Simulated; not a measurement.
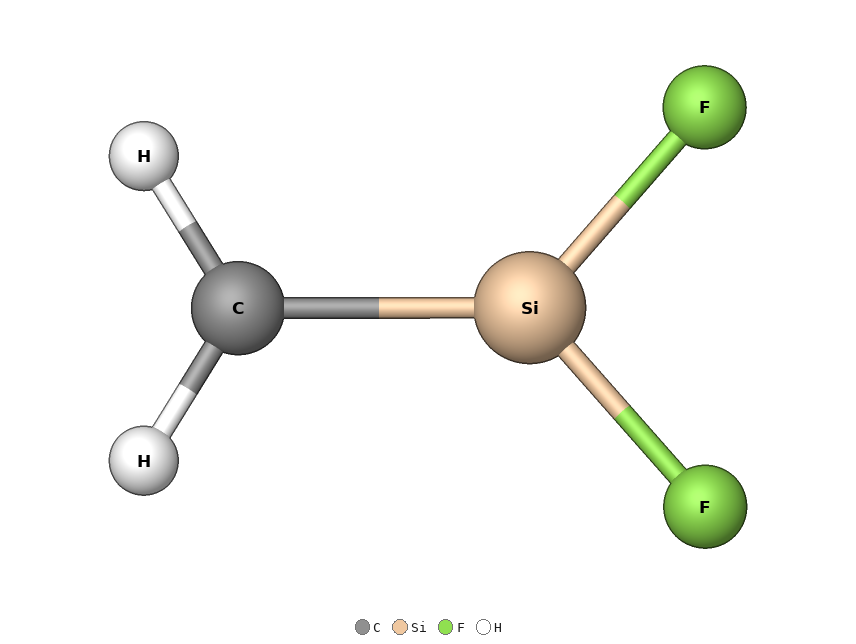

The picture shows the input geometry.

The calculation was set up as follows.

```yaml
crystal:
  periodic: [false, false, false]
  atoms:
    - {symbol: C, position_ang: [-0.314440, 0.980150, -0.047450]}
    - {symbol: Si, position_ang: [0.217700, -0.673640, 0.032970]}
    - {symbol: F, position_ang: [1.231140, -1.400810, 1.019470]}
    - {symbol: F, position_ang: [-0.156100, -1.934030, -0.862680]}
    - {symbol: H, position_ang: [0.039620, 1.719060, 0.646250]}
    - {symbol: H, position_ang: [-1.017920, 1.309270, -0.788560]}
basis:
  gaussian: {orbitals: def2-TZVP}
hamiltonian: {xc: pbe0, dispersion: d4}
relax: {f_tol: 0.005, max_steps: 200}
```

Command:

```sh
dft run in.yaml --threads 2 --pin off --events-out ev --progress --plain --max-ram 4352MiB
```

Output (its end):

```
mean field -14375.95163832 eV, -528.3064783383 hartree, gradient 4.3e-5 eV, S^2 0.000000; 1 other end points of the search recorded, 0 dependent functions left out
the calculation of the forces begins
reference -14375.95166340 eV, -528.3064792600 hartree; 20, 20 occupied and 122, 122 virtual orbitals, 848 factors
Total energy: -14376.03444066 eV, -528.3095212680 hartree
Atom 0 at    -0.296375     0.919235    -0.043253 Å, force    -0.000146     0.000169     0.000009 eV/Å
Atom 1 at     0.216449    -0.671224     0.031578 Å, force    -0.000099    -0.000063     0.000052 eV/Å
Atom 2 at     1.234436    -1.286515     1.062831 Å, force     0.000113     0.000018     0.000064 eV/Å
Atom 3 at    -0.223259    -1.849562    -0.915280 Å, force    -0.000002    -0.000057    -0.000101 eV/Å
Atom 4 at     0.071862     1.651681     0.661452 Å, force     0.000106    -0.000035     0.000037 eV/Å
Atom 5 at    -1.003112     1.236385    -0.797328 Å, force     0.000028    -0.000032    -0.000060 eV/Å
Dipole moment:    -0.004771     0.014810    -0.000692 e Å
```

The PBE0-D4/def2-TZVP relaxation behind this (6 atoms in its input) took 18 s on 2 threads of Arm Neoverse V2. The host was shared, so the time is rough. The program was a development build.
